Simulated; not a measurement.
# ZrPbO3 (model cell, started as cubic perovskite with Zr in the octahedra): following an unstable mode, part 2 of 2

Aim: this structure of ZrPbO3 (model cell, started as cubic perovskite with Zr in the octahedra) is to be tested for unstable modes, and one is followed downhill.

DFT LDA, scalar-relativistic, plane waves, PAW; PAW set soft_1.

So far, highest frequency on the path or at a solved wavevector (cm⁻¹): step 2 (response at finite wavevector) 858. Also lowest frequency on the path (cm⁻¹): step 2 -193.

### 4. The mode frozen in, largest atomic shift 0.32 Å

The atoms are moved along the unstable eigenvector, the largest shift by 0.32 Å, with the cell fixed.

input.yaml

```yaml
crystal:
  lattice:
    - [4.108431557, 4.108431557, 0.0]
    - [4.108431557, 0.0, 4.108431557]
    - [4.108431557, 0.0, -4.108431557]
  atoms:
    - { symbol: Pb, position: [0.0, 0.0, 0.0] }
    - { symbol: Pb, position: [0.0, 0.5, 0.5] }
    - { symbol: Zr, position: [0.5, 0.25, 0.75] }
    - { symbol: Zr, position: [0.5, 0.75, 0.25] }
    - { symbol: O, position: [0.5550755603, 0.0, 0.0] }
    - { symbol: O, position: [0.4449244397, 0.5, 0.5] }
    - { symbol: O, position: [0.0, 0.4449244397, 0.0] }
    - { symbol: O, position: [0.0, 0.0550755603, 0.5] }
    - { symbol: O, position: [0.5550755603, -0.0550755603, 0.5] }
    - { symbol: O, position: [0.4449244397, 0.5550755603, 0.0] }
kpoints:
  mp_grid: { grid: [8, 8, 8] }
hamiltonian:
  xc: lda
  pseudopotentials: { kind: paw, paw: { folder: soft_1 }, xc_functional: pbe }
scf:
  occupations: { method: gaussian, width: 0.02 }
output:
  forces: true
  stress: true
  eigenvalues: true
```

Run with:

```
dft run input.yaml --threads 4 --pin off --max-ram 16384MiB --backend cpu --events-out ev --progress --plain --runs-dir out
```

Numbers of over 12 decimals in the logs are rounded to 6 here.

Log:

```text
[...]
Crystal: 10 atoms, lattice volume = 138.694 Å³
Basis set: ecut = 420 eV, 2733 PW (Γ)
Bands: 54, of which v1, the nominal top of the filled ones, is band 44 counted from 1 (43 counted from 0)
Symmetry: 12 space group operations
[...]
k-points: 65 of 512
[...]
k-point 0: bands = [... 40 lower, 9.2986, 9.4828, 9.4828, 9.5836, 13.4297, 13.4297, 13.4532, 15.7535, ... 5 higher]
  k-point 1: bands = [... 40 lower, 9.1547, 9.4565, 9.4565, 9.5933, 13.5773, 13.5981, 13.5981, 15.2597, ... 5 higher]
  k-point 2: bands = [... 40 lower, 9.2703, 9.3319, 9.3319, 9.5713, 13.7568, 14.0285, 14.0285, 14.2415, ... 5 higher]
  k-point 64: bands = [... 40 lower, 8.9082, 9.0860, 9.2297, 9.6036, 13.1298, 13.8814, 14.1453, 14.4370, ... 5 higher]
[key lines of the parts left out:]
SCF converged after 7 iterations
Free energy (F): -34704.943222 eV
Fermi energy:    11.362691 eV
P = ⅓ Tr σ = -2.3449 GPa (-23.449 kbar)
```

Run time: 7.6 s. Hardware: 4 threads of Arm Neoverse V1, shared host; peak memory 0.69 GiB; 29 s of CPU time.

This step gave:

```yaml
pressure: -2.345 GPa
gap_on_the_k_mesh: 2.664 eV
energy_from_the_undistorted_cell: -42.80 meV/atom
```

The energy, extrapolated to zero smearing, is -42.80 meV/atom against the undistorted cell.

The run ends at a pressure of -2.34 GPa, with forces up to 0.21 eV/Å.

### 5. Energy along the mode, all amplitudes (two of the runs are shown above)

An imaginary frequency means negative curvature, so the energy should fall and then rise again as anharmonic terms take over.

This step gave:

| Property | Result |
| --- | --- |
| depth at the lowest point sampled | 42.80 meV/atom |
| largest atomic shift at that point | 0.32 Å |

The energy from the parent by largest atomic shift:

```
largest atomic shift (Å)  energy from the parent (meV/atom)
                   0.000                                  0
                   0.040                              -1.04
                   0.080                              -4.10
                   0.140                              -11.9
                   0.220                              -26.1
                   0.320                              -42.8
                   0.450                              -42.4
                   0.600                               32.4
```

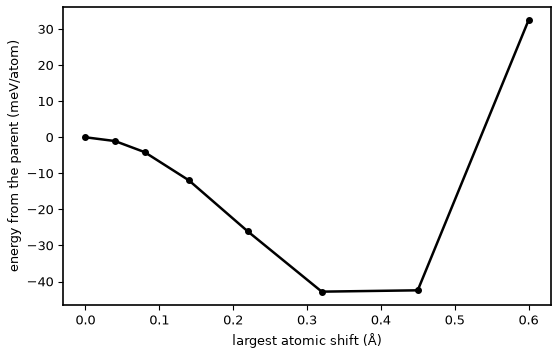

Energy from the parent, plotted against largest atomic shift.

Displacement at unit largest shift by atom:

```
atom   x (Å)   y (Å)   z (Å)   size
 Pb1   0.000   0.000   0.000  0.000
 Pb2   0.000   0.000   0.000  0.000
 Zr3   0.000   0.000   0.000  0.000
 Zr4   0.000   0.000   0.000  0.000
  O5   0.707   0.707   0.000  1.000
  O6  -0.707  -0.707   0.000  1.000
  O7  -0.707   0.000  -0.707  1.000
  O8   0.707   0.000   0.707  1.000
  O9   0.000   0.707  -0.707  1.000
 O10   0.000  -0.707   0.707  1.000
```

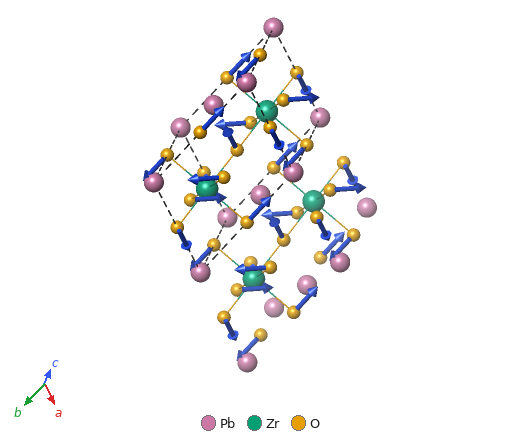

Displacement at unit largest shift as arrows, the longest 1.000 Å. 2×1×1 cells are drawn. Some periodic images of atoms are drawn too.

The lowest of the steps tried is at 0.32 Å, 42.8 meV/atom below the parent; the bottom of the well need not coincide with a step.

### 6. Relaxing from the distorted cell

Starting from the lowest point found, all atoms and the cell are let go, so that strain and other modes of the same symmetry can join in.

input.yaml, as its differences from that of step 4:

```diff
@@ -22,3 +22,3 @@
 scf:
-  occupations: { method: gaussian, width: 0.02 }
+  occupations: { method: fixed }
 output:
@@ -27 +27,10 @@
   eigenvalues: true
+  write_density: true
+  write_potential: true
+  elf: true
+  volumetric_format: npy
+relax:
+  adjacent_minimum: "off"
+  f_tol: 0.002
+  max_steps: 120
+  cell: { stress_tol: 0.03 }
```

Log:

```text
[...]
Crystal: 10 atoms, lattice volume = 138.694 Å³
Basis set: ecut = 420 eV, 2733 PW (Γ)
Bands: 54, of which v1, the nominal top of the filled ones, is band 44 counted from 1 (43 counted from 0)
Symmetry: 12 space group operations
[...]
k-points: 65 of 512
[...]
SCF iter   1: F=—  HF=-34707.346939 eV  |F-HF|=—  |Δ(HF+E_count)|=         —  Δρ=5.38e-2  dr2=6.77e0  ethr=3.10e-3  ⟨swp⟩=4.9  Hψ=11218  notcnv=0  defer=466
[...]
SCF iter   8: F=-34704.943222 eV  HF=-34704.943222 eV  |F-HF|=1.18e-8  |Δ(HF+E_count)|=  9.02e-10  Δρ=4.34e-6  dr2=2.52e-8  ethr=1.14e-10  ⟨swp⟩=17.1  Hψ=30302  notcnv=0
SCF 1 converged in 8 iterations: F = -34704.943222 eV  dr2 = 2.52e-8
[...]
relax step   1: F+E_penalty+E_count = -34704.94322163 eV  Δ(F+E_penalty+E_count) = +0.000e0 eV  max|allowed force component| = 1.468e-1 eV/Å  Δτ_max = 0.0000 Å  P = -2.345 GPa  Ω = 138.694 Å³  (8 SCF iters, dr2 threshold 1.00e-7 eV, accepted)
Crystal: 10 atoms, lattice volume = 134.862 Å³
Basis set: ecut = 420 eV, 2685 PW (Γ)
[...]
iter 1 solved again at ethr=2.92e-5 eV; its pass at ethr=3.10e-3 eV (dr2=2.57e-2 eV) is discarded
[...]
SCF iter   6: F=-34705.015260 eV  HF=-34705.015260 eV  |F-HF|=3.17e-9  |Δ(HF+E_count)|=   7.35e-8  Δρ=4.23e-6  dr2=1.99e-8  ethr=7.18e-10  ⟨swp⟩=6.9  Hψ=22598  notcnv=0
SCF 2 converged in 6 iterations: F = -34705.015260 eV  dr2 = 1.99e-8
relax step   2: F+E_penalty+E_count = -34705.01525962 eV  Δ(F+E_penalty+E_count) = -7.204e-2 eV  max|allowed force component| = 7.169e-2 eV/Å  Δτ_max = 0.0599 Å  P = +1.913 GPa  Ω = 134.862 Å³  energy of the carried Pulay correction = +1.059e-2 eV  (6 SCF iters, dr2 threshold 1.00e-6 eV, accepted)
Crystal: 10 atoms, lattice volume = 135.447 Å³
[...]
SCF iter   5: F=-34705.024587 eV  HF=-34705.024587 eV  |F-HF|=2.47e-10  |Δ(HF+E_count)|=   4.24e-7  Δρ=1.03e-5  dr2=1.20e-7  ethr=1.14e-9  ⟨swp⟩=19.0  Hψ=34128  notcnv=0
SCF 3 converged in 5 iterations: F = -34705.024587 eV  dr2 = 1.20e-7
  Residual-converged pass: ⟨swp⟩=1.0  Hψ=3773  notcnv=0  max |occ|·‖R‖ = 7.1e-9 eV (tolerance 1.0e-8 eV)  dr2=1.20e-7  dr2_onsite=1.21e-9  max |Δocc| = 0.0e0
relax step   3: F+E_penalty+E_count = -34705.02458684 eV  Δ(F+E_penalty+E_count) = -9.327e-3 eV  max|allowed force component| = 3.081e-2 eV/Å  Δτ_max = 0.0093 Å  P = +1.158 GPa  Ω = 135.447 Å³  energy of the carried Pulay correction = +8.954e-3 eV  (5 SCF iters, dr2 threshold 1.00e-6 eV, accepted)
[...]
relax step   4: F+E_penalty+E_count = -34705.02730718 eV  Δ(F+E_penalty+E_count) = -2.720e-3 eV  max|allowed force component| = 4.591e-3 eV/Å  Δτ_max = 0.0118 Å  P = -0.065 GPa  Ω = 136.161 Å³  energy of the carried Pulay correction = +6.965e-3 eV  (5 SCF iters, dr2 threshold 1.00e-6 eV, accepted)
[...]
relax step   5: F+E_penalty+E_count = -34705.02742792 eV  Δ(F+E_penalty+E_count) = -1.207e-4 eV  max|allowed force component| = 4.748e-5 eV/Å  Δτ_max = 0.0016 Å  P = -0.001 GPa  Ω = 136.134 Å³  energy of the carried Pulay correction = +7.042e-3 eV  (5 SCF iters, dr2 threshold 1.77e-8 eV, accepted)
[...]
relax step   6: F+E_penalty+E_count = -34705.02114774 eV  Δ(F+E_penalty+E_count) = +6.280e-3 eV  max|allowed force component| = 7.904e-7 eV/Å  Δτ_max = 0.0000 Å  P = -0.080 GPa  Ω = 136.134 Å³  stress off target by 1.16e-1 GPa  SCF on the basis re-selected at this cell (its energy is not comparable with the rows above)  (5 SCF iters)
[...]
relax step   7: F+E_penalty+E_count = -34705.02135513 eV  Δ(F+E_penalty+E_count) = -2.074e-4 eV  max|allowed force component| = 8.004e-5 eV/Å  Δτ_max = 0.0003 Å  P = -0.001 GPa  Ω = 136.068 Å³  energy of the carried Pulay correction = +1.841e-4 eV  (4 SCF iters, dr2 threshold 3.35e-8 eV, accepted)
[...]
SCF iter   5: F=-34705.021166 eV  HF=-34705.021166 eV  |F-HF|=1.46e-11  |Δ(HF+E_count)|=  2.91e-11  Δρ=8.35e-8  dr2=6.90e-12  ethr=1.00e-12  ⟨swp⟩=13.2  Hψ=22290  notcnv=0
SCF 8 converged in 5 iterations: F = -34705.021166 eV  dr2 = 6.90e-12
relax step   8: F+E_penalty+E_count = -34705.02116624 eV  Δ(F+E_penalty+E_count) = +1.889e-4 eV  max|allowed force component| = 7.108e-5 eV/Å  Δτ_max = 0.0000 Å  P = -0.002 GPa  Ω = 136.068 Å³  stress off target by 2.22e-3 GPa  SCF on the basis re-selected at this cell (its energy is not comparable with the rows above)  (5 SCF iters)
[...]
SCF converged after 5 iterations
Free energy (F): -34705.021166 eV
[...]
Internal energy: -34705.021166 eV  (E = F + TS)
E sigma→0 (E₀):  -34705.021166 eV
Fermi energy:    10.505972 eV
[...]
--- Forces (eV/Å), atoms counted from 1 ---
  atom   1  Pb    -0.00000000    -0.00000000     0.00000000
  atom   2  Pb    -0.00000000     0.00000000    -0.00000000
  atom   3  Zr     0.00000000     0.00000000    -0.00000000
  atom   4  Zr    -0.00000000     0.00000000     0.00000000
  atom   5  O      0.00007108     0.00007108     0.00000000
  atom   6  O     -0.00007108    -0.00007108    -0.00000000
  atom   7  O     -0.00007108    -0.00000000    -0.00007108
  atom   8  O      0.00007108     0.00000000     0.00007108
  atom   9  O     -0.00000000     0.00007108    -0.00007108
  atom  10  O      0.00000000    -0.00007108     0.00007108
  max |Σ_I F_I| component: 2.20e-17 eV/Å
--- Stress (GPa, compression-positive) ---
       -0.002192      -0.000032      -0.000032
       -0.000032      -0.002192       0.000032
       -0.000032       0.000032      -0.002192
  P = ⅓ Tr σ = -0.0022 GPa (-0.022 kbar)
--- Band table (eV; the first three rows and the last of 65) ---
  k-point 0: bands = [... 40 lower, 9.6118, 9.6328, 9.6328, 9.8311, 13.7401, 13.7496, 13.7496, 16.3314, ... 6 higher]
  k-point 1: bands = [... 40 lower, 9.6259, 9.6259, 9.6598, 9.8703, 13.8492, 13.9149, 13.9149, 15.7985, ... 6 higher]
  k-point 2: bands = [... 40 lower, 9.5220, 9.5220, 9.7969, 9.8919, 13.9702, 14.3343, 14.3343, 14.6700, ... 6 higher]
  k-point 64: bands = [... 40 lower, 9.1690, 9.3757, 9.5555, 10.0400, 13.6859, 14.0909, 14.6070, 14.7472, ... 6 higher]
--- Relaxed structure (6 steps of the walk, 6 accepted, 2 SCFs on fresh bases) ---
  F+E_penalty+E_count = -34705.02116624 eV   max|allowed force component| = 7.108e-5 eV/Å   (the final SCF, on the basis selected at the relaxed cell)
  cell:  # Å, volume = 136.0681 Å³
    - [4.101040, 4.101040, 3.469446951953614e-18]
    - [4.101040, 0.0, 4.101040]
    - [4.063803, 0.037237, -4.063803]
  atoms:
    - { symbol: Pb, position: [7.177994493144175e-19, -5.172378384765659e-19, -5.383495869858141e-19] }
    - { symbol: Pb, position: [8.876905287225068e-19, 0.5, 0.5] }
    - { symbol: Zr, position: [0.5, 0.25, 0.750000] }
    - { symbol: Zr, position: [0.5, 0.750000, 0.250000] }
    - { symbol: O, position: [0.568790, 0, 0] }
    - { symbol: O, position: [0.431210, 0.500000, 0.500000] }
    - { symbol: O, position: [1.3010426069826053e-18, 0.431210, 0.0] }
    - { symbol: O, position: [-8.673617379884035e-19, 0.068790, 0.5] }
    - { symbol: O, position: [0.568790, -0.068790, 0.5] }
    - { symbol: O, position: [0.431210, 0.568790, 1.1102230246251565e-16] }
```

The job ended after 71 s (4 threads; peak memory 0.73 GiB).

Step by step:

```
step  energy less that of the first step (eV)  largest force component (eV/Å)  pressure (GPa)  volume (Å³)
   1                                   0.0000                          0.1468           -2.34       138.69
   2                                  -0.0720                          0.0717            1.91       134.86
   3                                  -0.0814                          0.0308            1.16       135.45
   4                                  -0.0841                          0.0046           -0.07       136.16
   5                                  -0.0842                          0.0000            0.00       136.13
  6*                                  -0.0779                          0.0000           -0.08       136.13
   7                                  -0.0781                          0.0001            0.00       136.07
  8*                                  -0.0779                          0.0001            0.00       136.07
```

Relaxation steps marked * repeat the geometry before them on a plane-wave basis chosen anew for their cell, so energy and pressure can jump there.

Forces are held to the 12 operations that the run works with; a distortion that breaks them can't arise in this run.

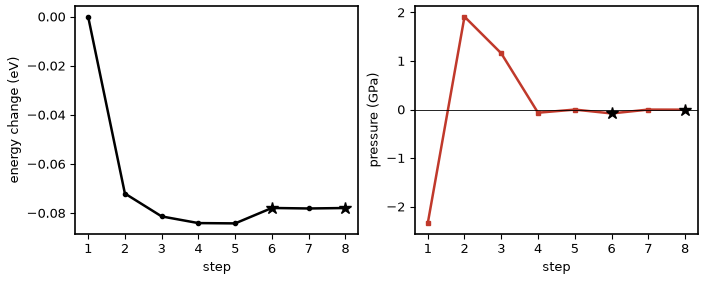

Energy and pressure along the relaxation. Stars mark steps on a basis chosen anew.

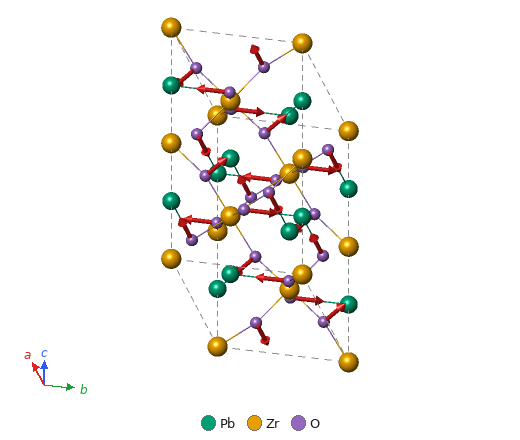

Displacements in the relaxation, exaggerated, measured against the changing cell; the longest in the cell stands for 0.08 Å. Bonds to atoms that aren't drawn are left out. Some periodic images of atoms are drawn too.

```
conventional cell, symmetrised  before   after  change
                         a (Å)   5.810   5.800  -0.2 %
                         b (Å)   5.810   5.800  -0.2 %
                         c (Å)  14.232  14.013  -1.5 %
              volume (Å³/atom)   13.87   13.61  -1.9 %
```

The atoms that moved most (Å, as changes of fractional coordinates times the final cell):

```
atom      dx      dy      dz  length
  O5   0.056   0.056   0.000   0.080
  O8   0.056   0.000   0.056   0.080
  O9   0.000   0.056  -0.056   0.080
 O10   0.000  -0.056   0.056   0.080
  O7  -0.056   0.000  -0.056   0.080
  O6  -0.056  -0.056   0.000   0.080
```

This step gave:

| Item | Value |
| --- | --- |
| pressure | -0.002192 GPa |
| gap on the k-mesh | 2.695 eV |
| volume per atom | 13.61 Å³ |

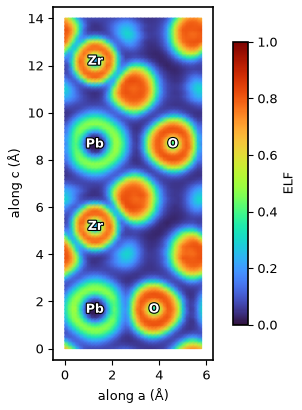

ELF in the ac plane of the conventional cell at fractional y = 0.000, with atoms of Pb and Zr and O within 0.2 Å of it. It is the smooth field of the valence electrons, not physical close to the nuclei. The map starts off the cell's origin, so that atoms lie inside it.

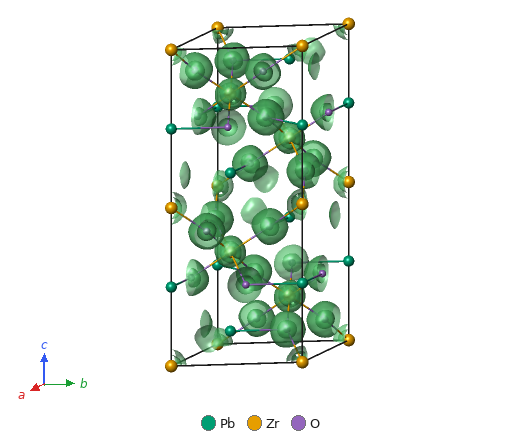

Surface of ELF = 0.75. Bonds to atoms that aren't drawn are left out.

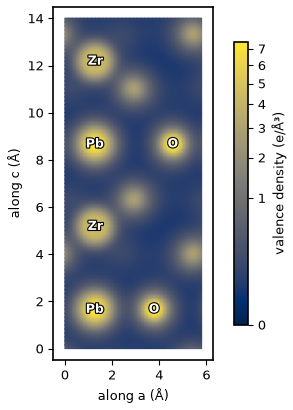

Valence density in the ac plane of the conventional cell at fractional y = 0.000, with atoms of Pb and Zr and O within 0.2 Å of it. It is the smooth field of the valence electrons, not physical close to the nuclei. The map starts off the cell's origin, so that atoms lie inside it. The colour scale is stretched toward low values.

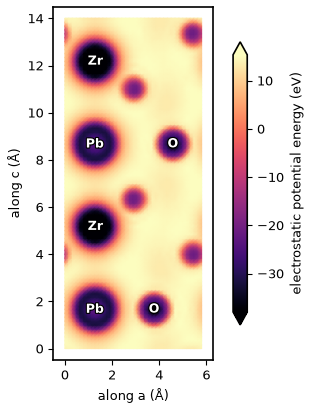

Electrostatic potential energy in the ac plane of the conventional cell at fractional y = 0.000, with atoms of Pb and Zr and O within 0.2 Å of it. With pseudopotentials it is smooth inside the atoms' cores, unlike the true potential. The map starts off the cell's origin, so that atoms lie inside it.

The distorted start has space group R-3c; the relaxation ends in R-3c.

### 7. The new phase in its own primitive cell

The relaxed structure is symmetrised, reduced to its primitive cell and relaxed tightly, as its phonons need.

input.yaml

```yaml
crystal:
  lattice:
    - [2.8998730536, 1.6742424881, 4.6709769315]
    - [-2.8998730536, 1.6742424881, 4.6709769315]
    - [0.0, -3.3484849763, 4.6709769315]
  atoms:
    - { symbol: Pb, position: [0.75, 0.75, 0.75] }
    - { symbol: Pb, position: [0.25, 0.25, 0.25] }
    - { symbol: Zr, position: [0.5, 0.5, 0.5] }
    - { symbol: Zr, position: [0.0, 0.0, 0.0] }
    - { symbol: O, position: [0.3187898601, 0.75, 0.1812101399] }
    - { symbol: O, position: [0.6812101399, 0.25, 0.8187898601] }
    - { symbol: O, position: [0.1812101399, 0.3187898601, 0.75] }
    - { symbol: O, position: [0.8187898601, 0.6812101399, 0.25] }
    - { symbol: O, position: [0.25, 0.8187898601, 0.6812101399] }
    - { symbol: O, position: [0.75, 0.1812101399, 0.3187898601] }
kpoints:
  mp_grid: { grid: [6, 6, 6] }
hamiltonian:
  xc: lda
  pseudopotentials: { kind: paw, paw: { folder: soft_1 }, xc_functional: pbe }
scf:
  occupations: { method: fixed }
output:
  forces: true
  stress: true
  eigenvalues: true
relax:
  adjacent_minimum: "off"
  f_tol: 0.001
  max_steps: 60
  cell: { stress_tol: 0.01 }
```

Log:

```text
[...]
Crystal: 10 atoms, lattice volume = 136.068 Å³
Basis set: ecut = 420 eV, 2703 PW (Γ)
Bands: 54, of which v1, the nominal top of the filled ones, is band 44 counted from 1 (43 counted from 0)
Symmetry: 12 space group operations
[...]
k-points: 32 of 216
[...]
- { symbol: Zr, position: [0.500000, 0.500000, 0.5] }
    - { symbol: Zr, position: [0.0, 0.0, 0.0] }
    - { symbol: O, position: [0.318790, 0.75, 0.181210] }
    - { symbol: O, position: [0.681210, 0.250000, 0.818790] }
    - { symbol: O, position: [0.1812101399, 0.3187898601, 0.75] }
    - { symbol: O, position: [0.818790, 0.6812101399, 0.250000] }
    - { symbol: O, position: [0.250000, 0.818790, 0.6812101399] }
    - { symbol: O, position: [0.750000, 0.181210, 0.318790] }
[key lines of the parts left out:]
SCF converged after 5 iterations
Free energy (F): -34705.021236 eV
Fermi energy:    10.505980 eV
P = ⅓ Tr σ = -0.0022 GPa (-0.022 kbar)
```

Run time: 8.7 s. Hardware: 4 threads; peak memory 0.57 GiB; 33 s of CPU time.

Little changed from the start: no atom moved by 0.005 Å and no cell edge by 0.1 %.

Numbers from this step:

```
pressure           : -0.002158 GPa
direct gap on mesh : 2.695 eV
```

The largest force component left is 0.12 meV/Å and the pressure is -0.002 GPa, within the tolerances set. The cell now holds 13.61 Å³/atom.

### 8. What came out

| Item | Value |
| --- | --- |
| unstable mode of the parent | q = (-0.5, -0.5, -0.5), 193i cm⁻¹ |
| depth at the lowest point sampled | 42.8 meV/atom |
| largest atomic shift at that point | 0.32 Å |
| space group reached (within 0.01 Å) | R-3c |
| energy gained over the parent (first relaxation, on the mesh of the frozen mode) | 50.6 meV/atom |
| volume per atom, phase reached | 13.6 Å³ |
| gap on the k-mesh, phase reached | 2.69 eV |

**Reading.** Along this mode the structure falls into R-3c, 50.6 meV/atom below the parent. At the parent's cell the well is 42.80 meV/atom deep on the steps tried, with its lowest point at a shift of 0.32 Å. Relaxing atoms and cell changes the gain by +7.79 meV/atom against the lowest step (energies at zero smearing). The modes of the phase reached were not computed on this path. Of the 4 patterns followed to their end from this parent, this one ends 3.72 meV/atom above the lowest, Imma. Each path keeps the symmetry of its pattern, so a lower phase may lie along a pattern not tried. Spin-orbit coupling is left out, which can matter for the heavy elements here. The PAW files were made for PBE and serve the other functionals too. The starting cell was built on a prototype and not taken from a measurement, so the phase need not exist.

[Logs are printed without paths, hosts, clocks, repeated set-up lines and the standing remarks that a program may print on its own settings, such as how far it seeks lower states.]

[Hosts, paths, dates, database ids (printed as entryN), source tags and the programs' standing remarks are cut or masked in the printed files.]
